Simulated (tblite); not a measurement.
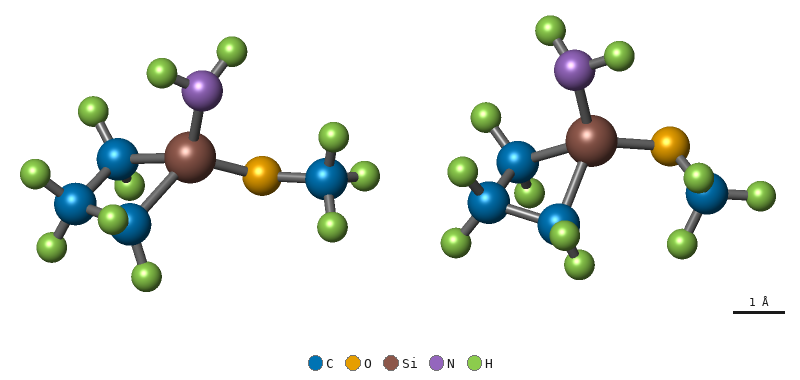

Two geometries of C₄H₁₁NOSi, drawn at one scale. One is the start of a relaxation, the other its converged end. Style: ball-and-stick. Shown at a tilt.

Method: tblite 0.8.0, GFN2-xTB geometry optimisation, gas phase. 

**Which of the two is the end point?**

The left one is the relaxed one. The energy falls by 125.0 kJ/mol in 167 geometry steps. An H atom moves most after the best rigid fit: 1.48 Å. By element the largest moves are H 1.48 Å, N 0.70 Å, C 0.63 Å, O 0.60 Å, Si 0.34 Å. Some distances before and after: O–Si 1.690 → 1.624 Å, C–Si 1.846 → 1.907 Å, N–Si 1.770 → 1.730 Å, H–N 1.044 → 1.007 Å. Among the angles between lasting bonds that change: C–O–Si 106.2° → 127.4°, O–Si–C 112.3° → 123.5°, N–Si–C 111.9° → 122.9°. Among other motions, torsion angles change about N–Si by about 80°, O–Si by about 55°, C–Si by about 30°. The run took 2 s on 1 thread of Arm Neoverse N1 (shared host).
